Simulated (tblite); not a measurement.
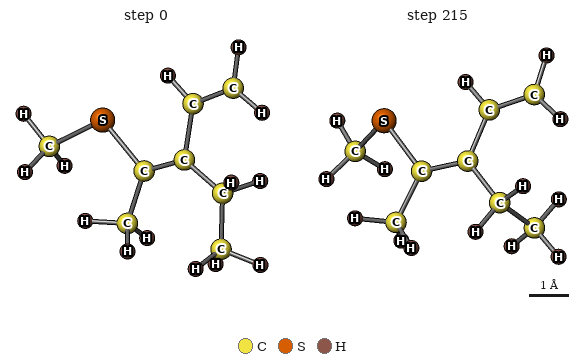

The structure of C8H14S before (left) and after (right) a relaxation, at one scale.

The picture is a ball-and-stick view, seen at a tilt.

Level of theory: tblite, GFN2-xTB geometry optimisation, gas phase. 

Q: Describe what moved and what it gained.

A: An H atom moves most after the best rigid fit: 2.27 Å. Largest moves by element: H 2.27 Å, C 0.97 Å, S 0.40 Å. Among the contacts that change: C–C 1.280 → 1.349 Å, C–C 1.449 → 1.508 Å, C–H 1.147 → 1.090 Å, C–C 1.509 → 1.452 Å. Bond angles that change, for instance: C–C–C 121.4° → 110.9°, C–C–C 130.0° → 121.5°, C–S–C 110.8° → 102.3°. Groups turn about C–C by about 95°, C–S by about 40°. The energy falls by 110.7 kJ/mol in 215 geometry steps.

Timing: the GFN2-xTB geometry optimisation behind this (23 atoms in its input) took 1.7 s of wall time on one thread of Arm Neoverse V2, with a peak memory of 0.18 GiB. The host was shared, so the time is rough.
